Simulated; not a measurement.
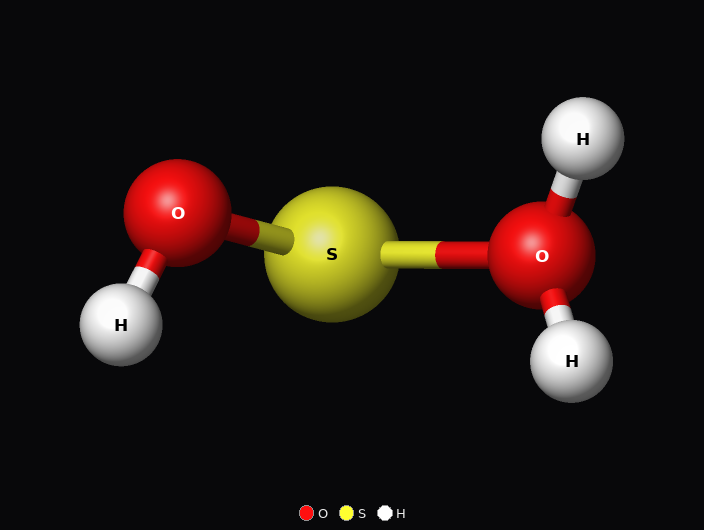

State: charge +1, singlet. The computed structure is the end point of a PBE0-D4/def2-TZVP optimisation. No frequency run is at hand to confirm it as a minimum. Method: RKS PBE0-D4/def2-TZVPP.

Q: What is the LUMO energy (Kohn–Sham orbital)?

A: −8.02 eV.

Q: What is the HOMO energy (Kohn–Sham orbital)?

A: −13.35 eV.

Cost: the PBE0-D4/def2-TZVPP run behind this (6 atoms in its input) took 1.3 s of wall time on 2 threads of Arm Neoverse V2. The host was shared, and the program was a development build.
